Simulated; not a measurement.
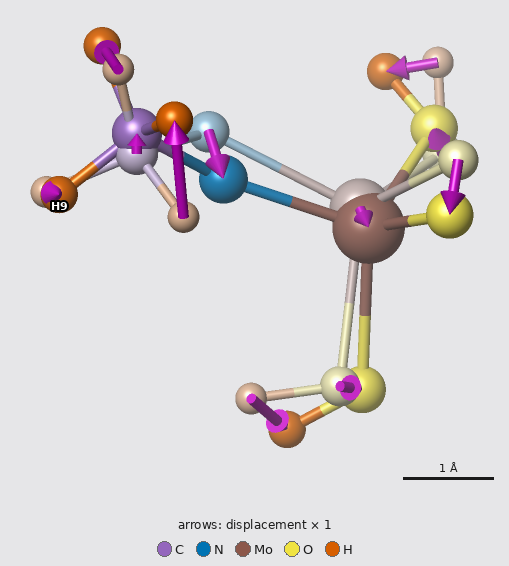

A relaxation of CH5MoNO3 (coarse preliminary run). The starting structure is drawn faded, the final one solid; purple arrows show the displacements, at their true length. The two geometries are superimposed by the best rigid fit.

Style: ball-and-stick. Shown at a tilt.

The start comes from a force field.

Theory: RKS PBE-D4/def2-SVP. Set-up: force threshold 0.03 eV/Å; at most 200 steps.

What did the optimiser do to the structure, and how much energy did it gain?

Answer. The atom that moves furthest after the best rigid fit is an H atom (1.17 Å). By element the largest moves are H 1.17 Å, O 0.64 Å, N 0.63 Å, Mo 0.27 Å, C 0.23 Å. Some distances before and after: H–Mo 2.800 → 3.367 Å, Mo–O 1.894 → 1.704 Å, Mo–N 1.914 → 1.747 Å, Mo–O 2.037 → 1.901 Å. Bond angles that change, for instance: C–N–Mo 119.2° → 150.3°, Mo–O–H 104.1° → 122.0°, H–C–H 114.2° → 108.3°. Among other motions, groups turn about Mo–O by about 60°, Mo–N by about 60°. After 12 geometry steps the energy has fallen by 2.391 eV. The largest force component goes from 5 to 0.019 eV/Å.

Run time: the run behind this (11 atoms in its input) took 24 s on 4 threads of Arm Neoverse V2. Command: `dft run in.yaml --threads 4 --pin off --events-out ev --progress --plain --max-ram 11315MiB`. The host was shared with other jobs. The program was a development build.
